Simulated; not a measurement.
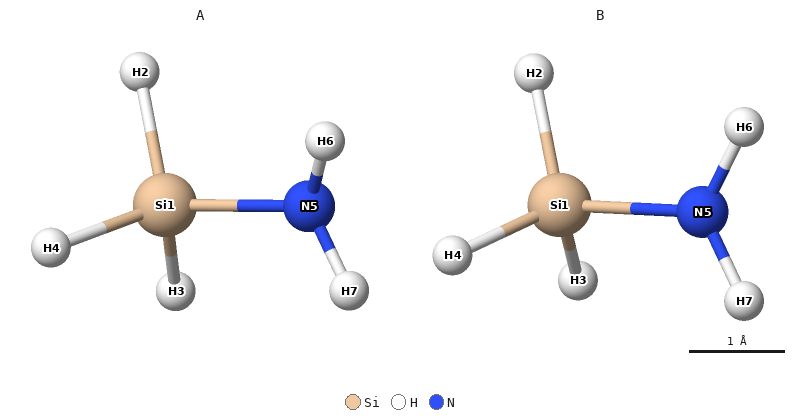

Two geometries of SiNH5, drawn at one scale. One is the start of a relaxation, the other its converged end. A ball-and-stick model, seen at a tilt.

Computed with an electronic-structure code, RKS PBE0-D4/def2-SVP. Settings: no spin polarisation; force threshold 0.02 eV/Å; at most 40 steps.

### Which one is relaxed?

Structure A is the relaxed one. The run prepares the start of a later molecular dynamics calculation, from a guessed geometry. After 6 accepted moves (7 points after the start) the energy has fallen by 0.329 eV. The largest force component goes from 2.3 to 0.011 eV/Å. The line search rejected the trial step at point 5 of the run, counted from 0. The largest move after the best rigid fit is that of H6, 0.33 Å. By element the largest moves are H 0.33 Å, N 0.18 Å, Si 0.06 Å. Among the contacts that change: Si1–N5 1.819 → 1.732 Å, N5–H6 1.060 → 1.014 Å, Si1–H4 1.459 → 1.503 Å, Si1–H2 1.460 → 1.494 Å. Among the angles between lasting bonds that change: H6–N5–H7 120.0° → 110.2°, H4–Si1–N5 109.5° → 116.5°, H2–Si1–H4 109.5° → 107.0°. Cost: 10 s on 1 thread of Arm Neoverse V2 (shared host), peak memory 0.11 GiB.
